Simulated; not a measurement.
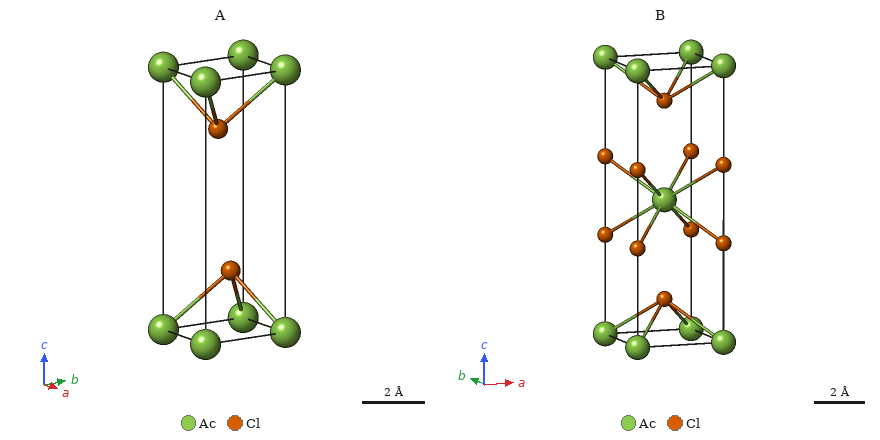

Two structures of AcCl$_{2}$, each relaxed to rest (conventional cells in solid outline, small ones repeated, not to one scale). Method: DFT PBEsol, scalar-relativistic, plane waves, PAW, without spin polarisation.

Question: Characterise the two forms.

Answer: A: cadmium iodide (CdI₂, 1T) type, P-3m1. B: 6 atoms a cell on a body-centred tetragonal lattice, I4/mmm.

Question: What is the energy order of the two?

Answer: B is lower, by 87 meV/atom at this level of theory (energies at zero smearing). Volumes: A 40.3, B 25.9 Å³/atom.

One or both may be structure types tried for this composition rather than known phases.

Run times: of two timed runs behind this (PBEsol fixed-volume relaxation; inputs of 3 atoms), the shorter needed 18 s of wall time and the longer 66 s, on 4 threads (processor not recorded). The program was a development build.
